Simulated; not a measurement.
# Hybrid functionals on glassy Ba4.1Hf30.6O65.3 (121 atoms), part 2 of 4

What does exact exchange change in glassy Ba4.1Hf30.6O65.3 (121 atoms)?

Kohn-Sham DFT, PBE, PAW (set soft_2), plane waves.

The cell: 5 Ba, 37 Hf and 79 O. The quench rate of 20 K/ps is orders of magnitude faster than experiment. The network of bonds at the start is that of the classical potential that made the cell. Only the Γ point is sampled, in a cell whose shortest periodic width is 12 Å. The levels lack spin–orbit coupling.

So far. Step 2 (Plane-wave single point): The r.m.s. force component of 0.65 eV/Å and the pressure of -2.9 GPa set the scale for the differences below.

**3. Functional HSE06**

HSE06 mixes in a quarter of exact exchange at short range, which counters self-interaction, at a higher cost.

This step: Kohn-Sham DFT, HSE06, PAW (set soft_2), plane waves.

The input, input.yaml:

```yaml
crystal:
  lattice:
    - [11.84387, 0.0, 0.0]
    - [0.0, 11.84387, 0.0]
    - [0.0, 0.0, 11.84387]
  atoms:
    [... the 121 atom lines of step 2 ...]
kpoints:
  mp_grid: { grid: [1, 1, 1] }
hamiltonian:
  xc: hse06
scf:
  occupations: { method: fixed }
output:
  forces: true
  stress: true
  populations: true
  dos:
    method: { smearing: { sigma: 0.08 } }
    de: 0.1
    projected: { site_lists: { Ba: [Ba], Hf: [Hf], O: [O] } }
  eigenvalues: true
```

On the command line:

```sh
dft run input.yaml --threads 6 --pin off --max-ram 102400MiB --backend cuda --events-out ev --progress --plain --runs-dir out
```

Log:

```text
Warning: output.stress: scf.convergence.dr2_threshold = 1e-7 eV (the SCF's general default) is looser than the 1.6e-9 eV advised for a printed stress (1e-10 eV for each atom of the cell: 121, of which 16 are counted). What an SCF threshold leaves in a stress goes as its square root, and in the free energy as the threshold itself, and one threshold admits the most on a small cell: [...]
Warning: output.stress: scf.exx.energy_threshold = 1e-6 eV is looser than the 1.6e-7 eV advised for a stress under a hybrid functional (1e-8 eV for each atom of the cell: 121, of which 16 are counted). Every SCF of the exchange loop can meet its threshold on dr2 while the loop round them stops early: [...]
[...]
davidson cushion auto → on  (no smearing: the cushion is to keep the highest requested band from converging to the state above it; pin scf.eigensolver.cushion to override)
[...]
GPU FFT provider: cuFFT
GPU libraries: cuBLAS 13.8.2, cuFFT 12.4.0, cuSOLVER 12.3.4
Crystal: 121 atoms, lattice volume = 1661.426 Å³
Basis set: ecut = 420 eV, 32423 PW (Γ), exchange–correlation on 160×160×160 points (8 copies of the dense FFT grid, shifted against one another)
Bands: 892, of which v1, the nominal top of the filled ones, is band 743 counted from 1 (742 counted from 0)
Symmetry: 1 space group operations
[...]
k-points: 1
[...]
GPU buffer pool allocated for 512000 grid points (all kernels)
[...]
SCF iter   1: F=—  HF=-656461.800726 eV  |F-HF|=—  |Δ(HF+E_count)|=         —  Δρ=3.62e-3  dr2=2.50e-1  ethr=1.77e-3  ⟨swp⟩=9.0  Hψ=3926  notcnv=0
[...]
SCF iter   4: F=—  HF=-656461.808831 eV  |F-HF|=—  |Δ(HF+E_count)|=   5.31e-3  Δρ=6.36e-4  dr2=5.89e-3  ethr=9.84e-7  ⟨swp⟩=4.0  Hψ=2360  notcnv=0
SCF iter   5: F=-656461.809277 eV  HF=-656461.809326 eV  |F-HF|=4.93e-5  |Δ(HF+E_count)|=   4.95e-4  Δρ=1.95e-4  dr2=4.79e-4  ethr=3.96e-7  ⟨swp⟩=4.0  Hψ=2267  notcnv=0
SCF 1 stopped early in 5 iterations: F = -656461.809277 eV  dr2 = 4.79e-4
[...]
GPU FFT provider: cuFFT
GPU libraries: cuBLAS 13.8.2, cuFFT 12.4.0, cuSOLVER 12.3.4
[...]
GPU buffer pool allocated for 512000 grid points (all kernels)
[...]
Exchange kernel: α = 0.2500, screened, ω = 0.2079 Å⁻¹, Wigner–Seitz truncation, v(0) = 975.0515 eV·Å³, q-mesh 1×1×1, nearest image of the exchange supercell L = 11.84 Å, pair-density grid 60×60×60, without the augmentation charges, whose exchange is taken in its separable form (sized by the pseudopotential files, [...]
Frozen-core exchange: fock
SCF iter   1: F=—  HF=-656488.977755 eV  |F-HF|=—  |Δ(HF+E_count)|=         —  Δρ=1.08e-2  dr2=2.55e0  ethr=3.22e-7  ⟨swp⟩=8.0  Hψ=6462  notcnv=0  reapply=1
[...]
SCF iter   7: F=—  HF=-656487.349433 eV  |F-HF|=—  |Δ(HF+E_count)|=   9.08e-3  Δρ=3.03e-4  dr2=1.30e-3  ethr=4.91e-8  ⟨swp⟩=5.0  Hψ=3253  notcnv=0
SCF iter   8: F=-656487.348962 eV  HF=-656487.349056 eV  |F-HF|=9.38e-5  |Δ(HF+E_count)|=   3.77e-4  Δρ=7.71e-5  dr2=1.33e-4  ethr=4.91e-8  ⟨swp⟩=4.0  Hψ=2653  notcnv=0
SCF 2 stopped early in 8 iterations: F = -656487.348962 eV  dr2 = 1.33e-4
  Residual-converged pass: ⟨swp⟩=4.0  Hψ=2728  notcnv=0  max |occ|·‖R‖ = 5.8e-6 eV (tolerance 6.7e-6 eV)  dr2=1.34e-4  dr2_onsite=1.74e-5  max |Δocc| = 0.0e0
[...]
hybrid outer 1: dexx = +7.707e-1 eV, tail = 1.99e-2 eV
GPU FFT provider: cuFFT
GPU libraries: cuBLAS 13.8.2, cuFFT 12.4.0, cuSOLVER 12.3.4
GPU buffer pool allocated for 512000 grid points (all kernels)
[...]
Frozen-core exchange: fock
SCF iter   1: F=—  HF=-656487.311098 eV  |F-HF|=—  |Δ(HF+E_count)|=         —  Δρ=1.32e-4  dr2=2.08e-4  ethr=6.71e-6  ⟨swp⟩=3.0  Hψ=1965  notcnv=0
[...]
SCF iter   8: F=—  HF=-656487.311223 eV  |F-HF|=—  |Δ(HF+E_count)|=   1.63e-7  Δρ=1.73e-6  dr2=4.44e-8  ethr=1.88e-11 (applied; sched 1.00e-12)  ⟨swp⟩=11.0  Hψ=2458  notcnv=0
SCF iter   9: F=-656487.311223 eV  HF=-656487.311223 eV  |F-HF|=2.33e-9  |Δ(HF+E_count)|=   1.22e-8  Δρ=3.95e-7  dr2=2.68e-9  ethr=2.36e-11 (applied; sched 1.00e-12)  ⟨swp⟩=2.0  Hψ=1967  notcnv=0
SCF 3 converged in 9 iterations: F = -656487.311223 eV  dr2 = 2.68e-9
[...]
hybrid outer 2: dexx = +8.965e-5 eV, tail = 2.53e-6 eV, Δε = 1.25e-2 eV (about 3.72e-4 eV left of the loop's levels), ΔF = 1.05e-2 eV/Å (tail 2.16e-3)
GPU FFT provider: cuFFT
GPU libraries: cuBLAS 13.8.2, cuFFT 12.4.0, cuSOLVER 12.3.4
GPU buffer pool allocated for 512000 grid points (all kernels)
[...]
Frozen-core exchange: fock
SCF iter   1: F=—  HF=-656487.311211 eV  |F-HF|=—  |Δ(HF+E_count)|=         —  Δρ=3.08e-6  dr2=1.75e-7  ethr=8.51e-10  ⟨swp⟩=9.0  Hψ=3284  notcnv=0  reapply=1
[...]
SCF iter   2: F=-656487.311211 eV  HF=-656487.311211 eV  |F-HF|=3.84e-9  |Δ(HF+E_count)|=   3.83e-8  Δρ=7.70e-7  dr2=1.03e-8  ethr=1.32e-11 (applied; sched 1.02e-11)  ⟨swp⟩=4.0  Hψ=2451  notcnv=0
SCF 4 converged in 2 iterations: F = -656487.311211 eV  dr2 = 1.03e-8
[...]
hybrid SCF converged: 3 outer / 19 inner (+5 warm-up), last move |dexx| = 3.52e-8 eV, tail = 2.47e-8 eV
Stability not checked: this state was not tested for a lower state beside it, because the functional holds exact exchange (a hybrid, or Hartree-Fock), whose exchange loop this test does not read (fock_operator; see scf.lower_state_search)
Free energy (F): -656487.311211 eV
Frozen-core exchange: fock
[...]
Internal energy: -656487.311211 eV  (E = F + TS)
E sigma→0 (E₀):  -656487.311211 eV
Fermi energy:    10.729780 eV
[...]
Σ components = -656487.311211   (vs F -656487.311211, Δ=0.00e0)
--- Forces (eV/Å), atoms counted from 1 ---
  atom   1  Ba    -0.87339338     0.24400016    -0.27839715
  atom   2  Ba    -0.74879757     0.75627490     0.79902069
  atom   3  Ba     0.80484501     0.60462359    -0.14860881
  atom   4  Ba    -0.60723960     0.31684246    -0.26686551
[...]
atom 121  O      0.43049489     1.25053856     0.20631050
  max |Σ_I F_I| component: 1.05e-5 eV/Å
--- Stress (GPa, compression-positive) ---
       -5.938629       1.152539       0.003185
        1.152539      -7.797912       2.535321
        0.003185       2.535321      -8.166407
  P = ⅓ Tr σ = -7.3010 GPa (-73.010 kbar)
--- Band table (eV) ---
[...]
--- Löwdin populations: 121 sites ---
  site symbol       q [e]
     0     Ba      8.1798
     1     Ba      8.1750
     2     Ba      8.1725
[...]
120      O      6.7667
  spilling = 0.003634 (of n_electrons = 1486.000000)
```

It took 2.1 min on 1 × NVIDIA H100 80GB HBM3 with 6 threads of AMD EPYC 7R13 (Zen 3), shared host; peak memory 8.1 GiB.

That memory is the host's; the program planned up to 8.2 GiB on the GPU.

The program notes that the exchange threshold is loose for the stress and the SCF threshold is loose for the stress.

Forces differ from the reference by 105 meV/Å r.m.s., 16 % of their size; the pressure by -4.4 GPa and the gap by +1.5 eV. It took 2.1 min and 24 cycles; the reference's time can't be set against it, since the two runs asked for unlike analyses.

Numbers from this run:

```
free energy                                      : -656487.3112 eV
free energy per atom                             : -5425.5150 eV/atom
SCF cycles                                       : 24
pressure                                         : -7.301 GPa
r.m.s. force component                           : 0.6916 eV/Å
longest force                                    : 3.64 eV/Å
Fermi energy                                     : 10.73 eV
gap (highest filled to lowest empty level) : 4.702 eV
spilling of the projection                       : 0.003634
```

Length of the force by element and coordination:

| element | coordination | atoms | mean length of the force (eV/Å) | spread | least | most |
| --- | --- | --- | --- | --- | --- | --- |
| Ba | all | 5 | 1.17 | 0.384 | 0.735 | 1.84 |
| Ba | 5 | 1 | 1.84 | 0 | 1.84 | 1.84 |
| Ba | 8 | 2 | 1.03 | 0.298 | 0.735 | 1.33 |
| Ba | 9 | 1 | 0.949 | 0 | 0.949 | 0.949 |
| Ba | 10 | 1 | 1.02 | 0 | 1.02 | 1.02 |
| Hf | all | 37 | 1.49 | 0.697 | 0.356 | 3.64 |
| Hf | 5 | 2 | 1.70 | 0.681 | 1.02 | 2.38 |
| Hf | 6 | 29 | 1.54 | 0.711 | 0.431 | 3.64 |
| Hf | 7 | 6 | 1.21 | 0.544 | 0.356 | 2.04 |
| O | all | 79 | 0.842 | 0.346 | 0.161 | 2.15 |
| O | 2 | 2 | 1.48 | 0.137 | 1.34 | 1.62 |
| O | 3 | 47 | 0.819 | 0.284 | 0.161 | 1.39 |
| O | 4 | 29 | 0.829 | 0.404 | 0.304 | 2.15 |
| O | 5 | 1 | 1.02 | 0 | 1.02 | 1.02 |

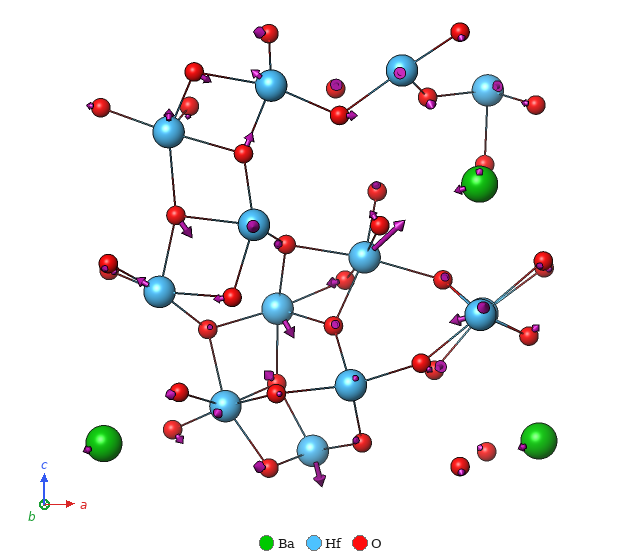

Forces as arrows; the longest in the cell is 3.64 eV/Å. Drawn is a slice 4 Å thick, seen along the normal of the ac plane. Bonds to atoms that aren't drawn are left out.

Löwdin charges by element and coordination (they lack the spilled electrons, 0.045 e an atom on average):

```csv
element,coordination,atoms,mean charge (e),spread,least,most
Ba,all,5,1.82,0.0086,1.81,1.83
Ba,5,1,1.83,0,1.83,1.83
Ba,8,2,1.82,0.0094,1.81,1.82
Ba,9,1,1.82,0,1.82,1.82
Ba,10,1,1.83,0,1.83,1.83
Hf,all,37,1.57,0.0608,1.44,1.69
Hf,5,2,1.51,0.0595,1.45,1.57
Hf,6,29,1.57,0.061,1.44,1.69
Hf,7,6,1.58,0.05,1.52,1.64
O,all,79,-0.781,0.0503,-0.947,-0.695
O,2,2,-0.771,0.001,-0.772,-0.770
O,3,47,-0.765,0.0421,-0.881,-0.695
O,4,29,-0.805,0.0543,-0.947,-0.696
O,5,1,-0.835,0,-0.835,-0.835
```

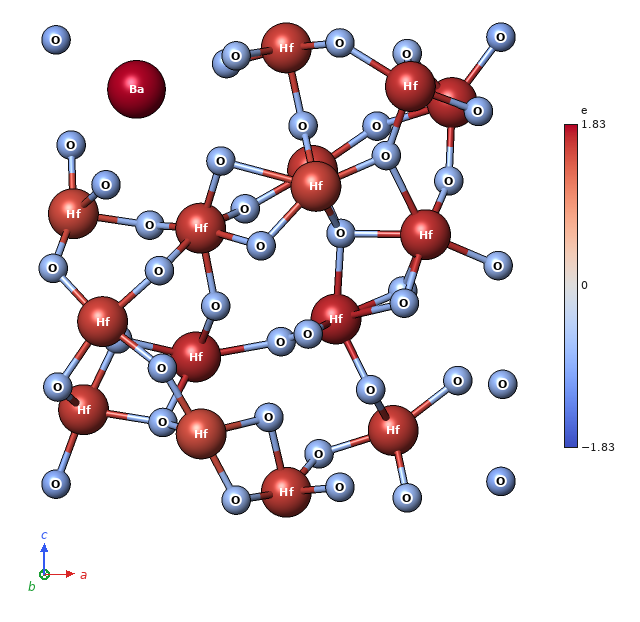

Atoms coloured by Löwdin charge. Drawn is a slice 4 Å thick, seen along the normal of the ac plane. Bonds to atoms that aren't drawn are left out.

States in the cell by windows of 1 eV, zero at the Fermi level; the larger projections on atomic orbitals stand beside the total:

```
from (eV)  to (eV)  total   O p  Hf d   O s   Hf f
      -18      -17   51.8   0.1   4.5  43.5    0.7
      -17      -16    7.9   0.0   0.5   6.7    0.1
      -16      -15    0.0   0.0   0.0   0.0    0.0
      -15      -14   93.6   0.1   0.0   0.2   93.2
      -14      -13  363.2   0.8   0.2   0.9  361.2
      -13      -12   63.1   0.2   0.1   0.2   60.7
      -12      -11   20.1   0.7   0.3   0.3    0.1
      -11      -10    7.9   0.3   0.1   0.2    0.0
      -10       -7    0.0   0.0   0.0   0.0    0.0
       -7       -6    1.0   0.7   0.2   0.0    0.0
       -6       -5   39.3  28.0   7.9   0.3    0.1
       -5       -4   84.0  61.7  17.8   0.6    0.1
       -4       -3   95.7  75.4  15.2   0.9    0.2
       -3       -2   95.0  80.9   9.4   0.8    0.2
       -2       -1  104.6  94.8   5.9   0.5    0.3
       -1        0   53.8  50.2   2.1   0.2    0.1
        0        1    0.6   0.6   0.0   0.0    0.0
        1        4    0.0   0.0   0.0   0.0    0.0
        4        5    6.9   0.6   4.8   0.2    0.0
```

The curve was stored every 0.10 eV, coarse against its broadening of 0.08 eV, so these counts are rough.

With fixed occupations the program's Fermi level is the highest filled level; weight inside the gap is the broadening of levels at its edges.

Between -26 and -18 eV lie 98 more states.

The stored curve holds about 1180 of the 1486 electrons; the rest, give or take the few that broadening carries across the Fermi level, lie in deeper levels below its range.

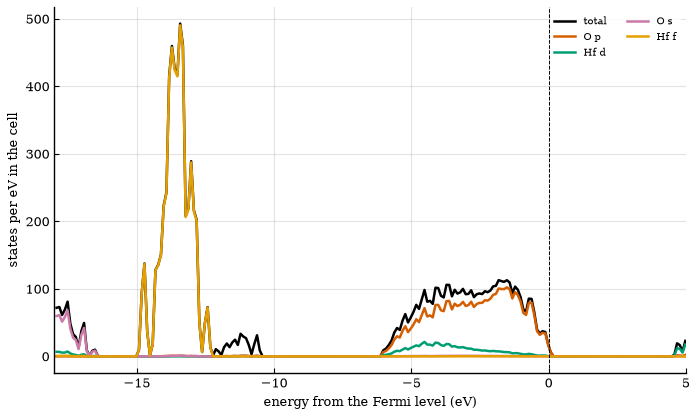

Total and projected density of states, with the broadening of the input.

The levels nearest the highest filled one (over half full), pooled over k-points and spins:

```csv
level less the highest filled one (eV),occupation
-0.321,2
-0.234,2
-0.189,2
-0.137,2
-0.115,2
0,2
4.70,0
4.74,0
4.96,0
5.04,0
5.11,0
5.14,0
```

**4. Functional r2SCAN (500 eV)**

The meta-GGA r2SCAN uses the kinetic energy density as well as the density and its gradient. Besides, the cutoff goes from 420 to 500 eV.

This step: Kohn-Sham DFT, r2SCAN, PAW (set soft_2), plane waves.

input.yaml, as its differences from that of step 3:

```diff
@@ -10,3 +10,3 @@
 hamiltonian:
-  xc: hse06
+  xc: r2scan
 scf:
```

Log:

```text
[...]
GPU FFT provider: cuFFT
GPU libraries: cuBLAS 13.8.2, cuFFT 12.4.0, cuSOLVER 12.3.4
Crystal: 121 atoms, lattice volume = 1661.426 Å³
Basis set: ecut = 500 eV, 42211 PW (Γ), exchange–correlation on 360×360×360 points (64 copies of the dense FFT grid, shifted against one another)
Bands: 892, of which v1, the nominal top of the filled ones, is band 743 counted from 1 (742 counted from 0)
Symmetry: 1 space group operations
[...]
k-points: 1
[...]
GPU buffer pool allocated for 729000 grid points (all kernels)
[...]
SCF iter   1: F=—  HF=-657084.155208 eV  |F-HF|=—  |Δ(HF+E_count)|=         —  Δρ=1.13e-2  dr2=2.22e0  dr2_τ=7.48e0  ethr=1.77e-3  ⟨swp⟩=4.0  Hψ=2728  notcnv=0  defer=147
[...]
SCF iter  10: F=—  HF=-657085.581568 eV  |F-HF|=—  |Δ(HF+E_count)|=   3.05e-7  Δρ=2.97e-6  dr2=1.96e-7  dr2_τ=1.45e-8  ethr=1.26e-10  ⟨swp⟩=2.0  Hψ=1495  notcnv=0  defer=140
SCF iter  11: F=-657085.581568 eV  HF=-657085.581568 eV  |F-HF|=3.73e-8  |Δ(HF+E_count)|=   1.33e-7  Δρ=1.92e-6  dr2=6.80e-8  dr2_τ=6.40e-9  ethr=6.73e-12  ⟨swp⟩=13.0  Hψ=4815  notcnv=0
SCF 1 converged in 11 iterations: F = -657085.581568 eV  dr2 = 6.80e-8
[...]
SCF converged after 11 iterations
Free energy (F): -657085.581568 eV
[...]
Internal energy: -657085.581568 eV  (E = F + TS)
E sigma→0 (E₀):  -657085.581568 eV
Fermi energy:    11.409336 eV
[...]
Σ components = -657085.581568   (vs F -657085.581568, Δ=0.00e0)
--- Forces (eV/Å), atoms counted from 1 ---
  atom   1  Ba    -0.85004298     0.16450548    -0.33088344
  atom   2  Ba    -0.76288659     0.78581233     0.88039341
  atom   3  Ba     0.83523888     0.57377727    -0.12545715
  atom   4  Ba    -0.59078542     0.27651225    -0.23943417
[...]
atom 121  O      0.46510516     1.20479088     0.21873274
  max |Σ_I F_I| component: 3.65e-5 eV/Å
--- Stress (GPa, compression-positive) ---
       -6.041375       1.139903       0.001912
        1.139903      -7.904264       2.485325
        0.001913       2.485324      -8.163235
  P = ⅓ Tr σ = -7.3696 GPa (-73.696 kbar)
--- Band table (eV) ---
[...]
--- Löwdin populations: 121 sites ---
  site symbol       q [e]
     0     Ba      8.1771
     1     Ba      8.1736
     2     Ba      8.1707
[...]
120      O      6.7456
  spilling = 0.003469 (of n_electrons = 1486.000000)
```

The job ended after 6.5 s (1 × NVIDIA H100 80GB HBM3 with 6 threads; peak memory 1.6 GiB; 10 s of CPU time).

That memory is the host's; the program planned up to 7 GiB on the GPU.

Forces differ from the reference by 75 meV/Å r.m.s., 12 % of their size; the pressure by -4.5 GPa and the gap by +0.42 eV.

**5. Functional LDA**

LDA has no gradient correction and tends to overbind.

This step: Kohn-Sham DFT, LDA, PAW (set soft_2), plane waves.

input.yaml, as its differences from that of step 4:

```diff
@@ -10,3 +10,3 @@
 hamiltonian:
-  xc: r2scan
+  xc: lda
 scf:
```

Log:

```text
[...]
GPU FFT provider: cuFFT
GPU libraries: cuBLAS 13.8.2, cuFFT 12.4.0, cuSOLVER 12.3.4
Crystal: 121 atoms, lattice volume = 1661.426 Å³
Basis set: ecut = 420 eV, 32423 PW (Γ)
Bands: 892, of which v1, the nominal top of the filled ones, is band 743 counted from 1 (742 counted from 0)
Symmetry: 1 space group operations
[...]
k-points: 1
[...]
GPU buffer pool allocated for 512000 grid points (all kernels)
[...]
SCF iter   1: F=—  HF=-645608.621070 eV  |F-HF|=—  |Δ(HF+E_count)|=         —  Δρ=1.81e-2  dr2=5.30e0  ethr=1.77e-3  ⟨swp⟩=4.0  Hψ=2712  notcnv=0  defer=147
[...]
SCF iter  10: F=—  HF=-645607.377638 eV  |F-HF|=—  |Δ(HF+E_count)|=   1.46e-7  Δρ=2.72e-6  dr2=1.86e-7  ethr=1.32e-10  ⟨swp⟩=2.0  Hψ=1337  notcnv=0  defer=145
SCF iter  11: F=-645607.377638 eV  HF=-645607.377638 eV  |F-HF|=7.54e-8  |Δ(HF+E_count)|=   4.70e-8  Δρ=2.34e-6  dr2=8.57e-8  ethr=6.73e-12  ⟨swp⟩=14.0  Hψ=5315  notcnv=0
SCF 1 converged in 11 iterations: F = -645607.377638 eV  dr2 = 8.57e-8
[...]
SCF converged after 11 iterations
Free energy (F): -645607.377638 eV
[...]
Internal energy: -645607.377638 eV  (E = F + TS)
E sigma→0 (E₀):  -645607.377638 eV
Fermi energy:    11.337162 eV
[...]
Σ components = -645607.377638   (vs F -645607.377638, Δ=0.00e0)
--- Forces (eV/Å), atoms counted from 1 ---
  atom   1  Ba    -0.82420201     0.23043038    -0.20450274
  atom   2  Ba    -0.64813460     0.71861941     0.76898610
  atom   3  Ba     0.74881146     0.56483019    -0.13915145
  atom   4  Ba    -0.54340656     0.26313650    -0.27222914
[...]
atom 121  O      0.25755442     1.18028478     0.28760140
  max |Σ_I F_I| component: 6.33e-5 eV/Å
--- Stress (GPa, compression-positive) ---
      -12.197287       1.082725      -0.121661
        1.082725     -13.936261       2.350416
       -0.121661       2.350416     -14.275023
  P = ⅓ Tr σ = -13.4695 GPa (-134.695 kbar)
--- Band table (eV) ---
[...]
--- Löwdin populations: 121 sites ---
  site symbol       q [e]
     0     Ba      8.1973
     1     Ba      8.1933
     2     Ba      8.1915
[...]
120      O      6.6729
  spilling = 0.003506 (of n_electrons = 1486.000000)
```

It took 4.5 s on 1 × NVIDIA H100 80GB HBM3 with 6 threads; peak memory 1.4 GiB; 7 s of CPU time.

That memory is the host's; the program planned up to 6 GiB on the GPU.

Forces differ from the reference by 141 meV/Å r.m.s., 22 % of their size; the pressure by -11 GPa and the gap by -0.15 eV.

[end of part 2 of 4]

[Logs are printed without paths, hosts, clocks, repeated set-up lines and the standing remarks that a program may print on its own settings, such as how far it seeks lower states.]

[Hosts, paths, dates, database ids (printed as entryN), source tags and the programs' standing remarks are cut or masked in the printed files.]
